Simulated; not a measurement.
## Geometry relaxation of NaB (part 1 of 2)

The run: geometry relaxation of NaB (2 atoms in the cell). Method and program: DFT PBE, scalar-relativistic, plane waves, PAW, no spin polarisation.

The structure was made by a generator, so it may or may not be a known phase. Figures and captions count atoms from 1; the log counts them from 0 in places.

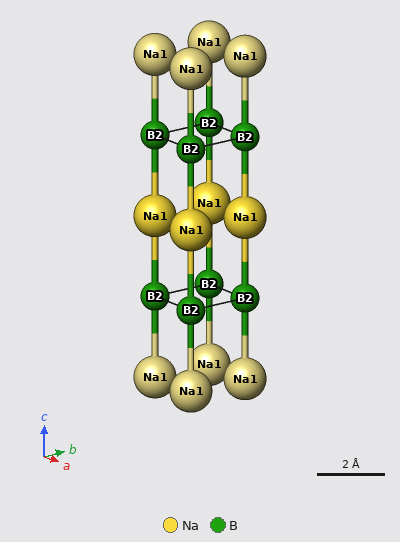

Fig. 1: The starting structure (ball-and-stick view of the cell of the calculation, seen slightly off an axis; neighbours outside the cell are drawn fainter; atoms are numbered from 1 in the order of the input).

### Results in brief

```json
{"quantity": "outcome", "value": "converged"}
{"quantity": "space group (tolerance 0.01 Å)", "value": "P6/mmm (191)"}
{"quantity": "electrons treated", "value": "12"}
{"quantity": "free energy", "value": "−1638.4715 eV"}
{"quantity": "Fermi energy", "value": "5.171 eV"}
{"quantity": "gap on the k-point mesh", "value": "none (metallic)"}
{"quantity": "pressure", "value": "−0.01 GPa"}
{"quantity": "final volume", "value": "31.55 Å³"}
{"quantity": "largest force (length of the vector) at the end", "value": "under 0.001 eV/Å"}
{"quantity": "final cell", "value": "a = 2.694 Å, b = 2.694 Å, c = 5.019 Å, α = 90.00°, β = 90.00°, γ = 120.00°"}
{"quantity": "hardware", "value": "1 thread of Arm Neoverse V1, 24 GiB of memory available, shared host"}
{"quantity": "wall time", "value": "43 s"}
{"quantity": "peak memory", "value": "0.43 GiB"}
```

### Input
```yaml
crystal:
  lattice:
    - [2.7453484158, 0.0, 0.0]
    - [-1.3726742079, 2.3775414703, 0.0]
    - [0.0, 0.0, 4.9572957121]
  atoms:
    - { symbol: Na, position: [0.0, 0.0, 0.5] }
    - { symbol: B, position: [0.0, 0.0, 0.0] }
basis:
  ecutwfc: 420
kpoints:
  mp_grid: { grid: [24, 24, 12] }
hamiltonian:
  xc: pbe
scf:
  occupations: { method: gaussian, width: 0.1 }
output:
  forces: true
  stress: true
  eigenvalues: true
  write_density: true
  write_potential: true
  elf: true
  volumetric_format: npy
relax:
  adjacent_minimum: "off"
  f_tol: 0.01
  max_steps: 80
  cell: { stress_tol: 0.05 }
```

Command:
```bash
dft run input.yaml --threads 1 --pin off --max-ram 2560MiB --backend cpu --events-out ev --progress --plain --runs-dir out
```

### What the program printed
```
Engine: dft, aarch64-unknown-linux-gnu
Pseudopotentials: kind: paw
Pseudopotential: Na, paw, valence charge 9, recommended cutoff 420 eV (normal), Na.paw
Pseudopotential: B, paw, valence charge 3, recommended cutoff 420 eV (normal), B.paw
Functional definition: PBE
  parameter kappa = 0.804
  parameter beta = 0.06672455060314922
  exchange = pbe_x(kappa = kappa, mu = beta*pi^2/3)
  correlation = pbe_c(beta = beta)
Crystal: 2 atoms, lattice volume = 32.357 Å³
Basis set: ecut = 420 eV, 659 PW (Γ), exchange–correlation on 40×40×72 points (8 copies of the dense FFT grid, shifted against one another)
Bands: 10, of which v1, the nominal top of the filled ones, is band 6 counted from 1 (5 counted from 0)
Symmetry: 24 space group operations
Space group: P6/mmm (ITA 191), of the structure as read, at distance tolerance 3.2e-5 Å
k-points: 427 of 6912
Non-local potential: Na, projectors of the file, l = 0: 3, l = 1: 2, l = 2: 1
Non-local potential: B, projectors of the file, l = 0: 2, l = 1: 2, l = 2: 1
PAW form: soft (Blöchl's): semilocal exchange-correlation on the pseudo side does not see the compensation charge
PAW one-centre angular grid: Na, 110 points (default); XC on 64 Gauss nodes
PAW one-centre angular grid: B, 110 points (default); XC on 64 Gauss nodes
Initial density: superposition of atomic densities (neutral atoms: chi_scale 0, normalization atom), corrected by the library's trained network
Initial wavefunctions: pseudopotential atomic-orbital guess
Functional: x = pbe(κ = 0.804, μ = 0.2195149727645171), c = pbe(β = 0.06672455060314922)
SCF iter   1: F=—  HF=-1638.468417 eV  |F-HF|=—  |Δ(HF+E_count)|=         —  Δρ=3.51e-3  dr2=1.48e-2  ethr=1.77e-3  ⟨swp⟩=5.0  Hψ=24859  notcnv=0
preconditioner: auto → none  [metal: Δε(μ)=0.014 eV  Ē_g=7.834 eV  σ=0.100 eV  W_gap=0.08  n_scr=2 (ndim 8)  ℏωp=13.1 eV  f_vac=0.000  D(μ)=0.77/eV (n_scr^D=2)  sad-step TF]
SCF iter   2: F=—  HF=-1638.465930 eV  |F-HF|=—  |Δ(HF+E_count)|=   2.49e-3  Δρ=1.99e-3  dr2=5.44e-3  ethr=1.23e-4  ⟨swp⟩=1.0  Hψ=7686  notcnv=0
SCF iter   3: F=—  HF=-1638.464570 eV  |F-HF|=—  |Δ(HF+E_count)|=   1.36e-3  Δρ=2.92e-4  dr2=4.47e-5  ethr=4.54e-5  ⟨swp⟩=1.7  Hψ=4697  notcnv=0
SCF iter   4: F=—  HF=-1638.464618 eV  |F-HF|=—  |Δ(HF+E_count)|=   4.83e-5  Δρ=5.58e-5  dr2=1.11e-6  ethr=3.73e-7  ⟨swp⟩=2.5  Hψ=6149  notcnv=0
iter 5 did not close the SCF: its close was put off for the readings that it lacked (scf_convergence_deferred on its scf_iter line)
SCF iter   5: F=-1638.464618 eV  HF=-1638.464618 eV  |F-HF|=6.22e-8  |Δ(HF+E_count)|=   1.60e-7  Δρ=2.45e-5  dr2=8.60e-8  ethr=9.27e-9  ⟨swp⟩=2.2  Hψ=6869  notcnv=0
SCF iter   6: F=-1638.464618 eV  HF=-1638.464618 eV  |F-HF|=2.08e-9  |Δ(HF+E_count)|=   1.24e-8  Δρ=2.81e-6  dr2=1.53e-9  ethr=7.16e-10  ⟨swp⟩=5.4  Hψ=22961  notcnv=0
the search or the solves at the SCF's close seem to have found levels that the self-consistency loop had missed (the run counts 1). By its estimate they hold under 1e-12 electrons; where the run keeps them, the occupations were computed again with them
SCF 1 converged in 6 iterations: F = -1638.464618 eV  dr2 = 1.53e-9
  greatest PAW one-centre occupation: 0.999 electrons in one spin orbital (limit 2), on the Na atom at site 0 (counted from 0), in its partial waves of l = 0
relax step   1: F+E_penalty+E_count = -1638.46461805 eV  Δ(F+E_penalty+E_count) = +0.000e0 eV  max|allowed force component| = 4.109e-33 eV/Å  Δτ_max = 0.0000 Å  P = -0.100 GPa  Ω = 32.357 Å³  (6 SCF iters, dr2 threshold 1.00e-7 eV, accepted)
Crystal: 2 atoms, lattice volume = 32.216 Å³
Initial density: handed on by an earlier stage of this run
Initial wavefunctions: those handed on with the density
iter 1 solved again at ethr=1.15e-5 eV; its pass at ethr=3.10e-3 eV (dr2=1.38e-3 eV) is discarded
SCF iter   1: F=—  HF=-1638.470133 eV  |F-HF|=—  |Δ(HF+E_count)|=         —  Δρ=1.09e-3  dr2=1.32e-3  ethr=1.15e-5  ⟨swp⟩=1.7  Hψ=31874  notcnv=0
preconditioner: auto → none  [metal: Δε(μ)=0.006 eV  Ē_g=7.804 eV  σ=0.100 eV  W_gap=0.04  n_scr=2 (ndim 8)  ℏωp=13.1 eV  f_vac=0.000  D(μ)=0.95/eV (n_scr^D=2)]
SCF iter   2: F=—  HF=-1638.469894 eV  |F-HF|=—  |Δ(HF+E_count)|=   2.39e-4  Δρ=5.72e-4  dr2=3.37e-4  ethr=1.10e-5  ⟨swp⟩=1.8  Hψ=4820  notcnv=0
SCF iter   3: F=—  HF=-1638.469801 eV  |F-HF|=—  |Δ(HF+E_count)|=   9.23e-5  Δρ=1.68e-4  dr2=9.14e-6  ethr=2.81e-6  ⟨swp⟩=1.6  Hψ=4693  notcnv=0
SCF iter   4: F=—  HF=-1638.469850 eV  |F-HF|=—  |Δ(HF+E_count)|=   4.90e-5  Δρ=2.52e-5  dr2=1.64e-7  ethr=1.67e-9  ⟨swp⟩=7.3  Hψ=29098  notcnv=0
SCF iter   5: F=-1638.469850 eV  HF=-1638.469850 eV  |F-HF|=3.83e-9  |Δ(HF+E_count)|=   1.57e-8  Δρ=5.31e-6  dr2=8.40e-9  ethr=1.36e-9  ⟨swp⟩=5.2  Hψ=23353  notcnv=0
SCF 2 converged in 5 iterations: F = -1638.469850 eV  dr2 = 8.40e-9
relax step   2: F+E_penalty+E_count = -1638.46985047 eV  Δ(F+E_penalty+E_count) = -5.232e-3 eV  max|allowed force component| = 1.798e-33 eV/Å  Δτ_max = 0.0000 Å  P = -0.336 GPa  Ω = 32.216 Å³  energy of the carried Pulay correction = +4.418e-5 eV  (5 SCF iters, dr2 threshold 2.00e-7 eV, accepted)
Crystal: 2 atoms, lattice volume = 31.665 Å³
Basis set: ecut = 420 eV, 647 PW (Γ), exchange–correlation on 40×40×72 points (8 copies of the dense FFT grid, shifted against one another)
iter 1 solved again at ethr=3.54e-6 eV; its pass at ethr=3.10e-3 eV (dr2=4.25e-4 eV) is discarded
SCF iter   1: F=—  HF=-1638.471686 eV  |F-HF|=—  |Δ(HF+E_count)|=         —  Δρ=6.16e-4  dr2=4.13e-4  ethr=3.54e-6  ⟨swp⟩=2.0  Hψ=33176  notcnv=0
preconditioner: auto → none  [metal: Δε(μ)=0.018 eV  Ē_g=7.886 eV  σ=0.100 eV  W_gap=0.10  n_scr=2 (ndim 8)  ℏωp=13.2 eV  f_vac=0.000  D(μ)=1.04/eV (n_scr^D=2)]
SCF iter   2: F=—  HF=-1638.471625 eV  |F-HF|=—  |Δ(HF+E_count)|=   6.10e-5  Δρ=3.39e-4  dr2=1.32e-4  ethr=3.44e-6  ⟨swp⟩=1.8  Hψ=4833  notcnv=0
SCF iter   3: F=—  HF=-1638.471635 eV  |F-HF|=—  |Δ(HF+E_count)|=   9.95e-6  Δρ=9.76e-5  dr2=2.02e-6  ethr=1.10e-6  ⟨swp⟩=1.6  Hψ=4670  notcnv=0
SCF iter   4: F=-1638.471635 eV  HF=-1638.471635 eV  |F-HF|=4.38e-10  |Δ(HF+E_count)|=   2.13e-7  Δρ=1.84e-5  dr2=5.03e-8  ethr=1.67e-9  ⟨swp⟩=9.3  Hψ=30739  notcnv=0
SCF 3 converged in 4 iterations: F = -1638.471635 eV  dr2 = 5.03e-8
  Residual-converged pass: ⟨swp⟩=1.0  Hψ=5979  notcnv=0  max |occ|·‖R‖ = 7.1e-9 eV (tolerance 1.0e-8 eV)  dr2=5.03e-8  dr2_onsite=1.70e-8  max |Δocc| = 7.9e-10
relax step   3: F+E_penalty+E_count = -1638.47163478 eV  Δ(F+E_penalty+E_count) = -1.784e-3 eV  max|allowed force component| = 1.258e-32 eV/Å  Δτ_max = 0.0000 Å  P = -0.083 GPa  Ω = 31.665 Å³  energy of the carried Pulay correction = +2.202e-4 eV  (4 SCF iters, dr2 threshold 2.00e-7 eV, accepted)
Crystal: 2 atoms, lattice volume = 31.554 Å³
iter 1 solved again at ethr=1.07e-8 eV; its pass at ethr=3.10e-3 eV (dr2=1.28e-6 eV) is discarded
SCF iter   1: F=—  HF=-1638.471659 eV  |F-HF|=—  |Δ(HF+E_count)|=         —  Δρ=6.40e-5  dr2=1.21e-6  ethr=1.07e-8  ⟨swp⟩=2.7  Hψ=32761  notcnv=0
preconditioner: auto → none  [metal: Δε(μ)=0.012 eV  Ē_g=7.908 eV  σ=0.100 eV  W_gap=0.06  n_scr=2 (ndim 8)  ℏωp=13.2 eV  f_vac=0.000  D(μ)=1.05/eV (n_scr^D=2)]
SCF iter   2: F=—  HF=-1638.471704 eV  |F-HF|=—  |Δ(HF+E_count)|=   4.50e-5  Δρ=2.94e-5  dr2=2.78e-7  ethr=1.01e-8  ⟨swp⟩=2.0  Hψ=5676  notcnv=0
SCF iter   3: F=—  HF=-1638.471704 eV  |F-HF|=—  |Δ(HF+E_count)|=   3.17e-8  Δρ=1.69e-5  dr2=1.27e-7  ethr=2.32e-9  ⟨swp⟩=1.7  Hψ=4805  notcnv=0
SCF iter   4: F=-1638.471704 eV  HF=-1638.471704 eV  |F-HF|=4.19e-10  |Δ(HF+E_count)|=   2.82e-9  Δρ=1.63e-6  dr2=4.11e-10  ethr=1.92e-10  ⟨swp⟩=5.8  Hψ=21006  notcnv=0
SCF 4 converged in 4 iterations: F = -1638.471704 eV  dr2 = 4.11e-10
relax step   4: F+E_penalty+E_count = -1638.47170404 eV  Δ(F+E_penalty+E_count) = -6.926e-5 eV  max|allowed force component| = 4.365e-33 eV/Å  Δτ_max = 0.0000 Å  P = -0.002 GPa  Ω = 31.554 Å³  energy of the carried Pulay correction = +2.563e-4 eV  (4 SCF iters, dr2 threshold 2.31e-8 eV, accepted)
Initial wavefunctions: pseudopotential atomic-orbital guess (no wavefunctions were taken with the density)
iter 1 solved again at ethr=1.17e-7 eV; its pass at ethr=3.10e-3 eV (dr2=1.41e-5 eV) is discarded
SCF iter   1: F=—  HF=-1638.471433 eV  |F-HF|=—  |Δ(HF+E_count)|=         —  Δρ=1.17e-4  dr2=1.26e-7  ethr=1.17e-7  ⟨swp⟩=3.0  Hψ=35788  notcnv=0
preconditioner: auto → none  [metal: Δε(μ)=0.011 eV  Ē_g=7.908 eV  σ=0.100 eV  W_gap=0.06  n_scr=2 (ndim 8)  ℏωp=13.2 eV  f_vac=0.000  D(μ)=1.05/eV (n_scr^D=2)]
SCF iter   2: F=—  HF=-1638.471506 eV  |F-HF|=—  |Δ(HF+E_count)|=   7.26e-5  Δρ=5.85e-5  dr2=3.70e-8  ethr=1.05e-9  ⟨swp⟩=2.0  Hψ=6884  notcnv=0
SCF iter   3: F=—  HF=-1638.471515 eV  |F-HF|=—  |Δ(HF+E_count)|=   8.75e-6  Δρ=1.17e-5  dr2=4.25e-8  ethr=3.09e-10  ⟨swp⟩=2.0  Hψ=5164  notcnv=0
SCF iter   4: F=—  HF=-1638.471515 eV  |F-HF|=—  |Δ(HF+E_count)|=   2.46e-7  Δρ=1.51e-6  dr2=1.76e-10  ethr=3.09e-10  ⟨swp⟩=1.6  Hψ=4631  notcnv=0
SCF iter   5: F=-1638.471515 eV  HF=-1638.471515 eV  |F-HF|=5.93e-11  |Δ(HF+E_count)|=   4.41e-9  Δρ=3.18e-7  dr2=9.43e-12  ethr=1.00e-12  ⟨swp⟩=6.0  Hψ=17151  notcnv=0
SCF 5 converged in 5 iterations: F = -1638.471515 eV  dr2 = 9.43e-12
relax step   5: F+E_penalty+E_count = -1638.47151503 eV  Δ(F+E_penalty+E_count) = +1.890e-4 eV  max|allowed force component| = 5.136e-34 eV/Å  Δτ_max = 0.0000 Å  P = -0.010 GPa  Ω = 31.554 Å³  stress off target by 2.03e-2 GPa  SCF on the basis re-selected at this cell (its energy is not comparable with the rows above)  (5 SCF iters)
```

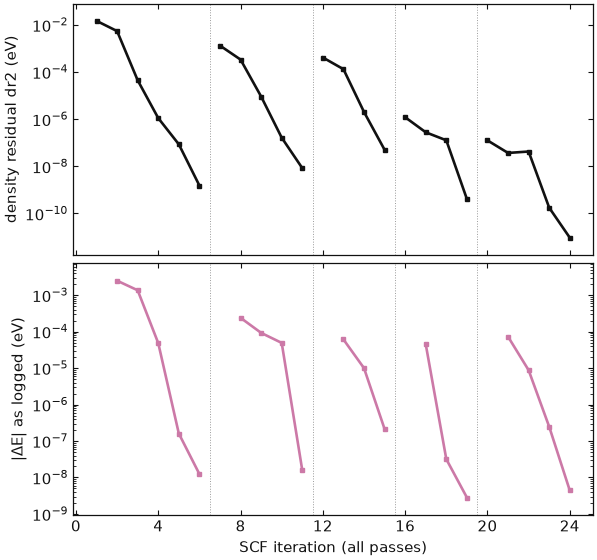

Fig. 2: Convergence of the self-consistent field: density residual dr2 and size of the energy change against the SCF iteration. The dotted lines part the SCF passes of the relaxation: geometry steps, rejected trials and re-solves on a re-selected basis. The 5 passes take 4 to 6 iterations each, 24 in all.
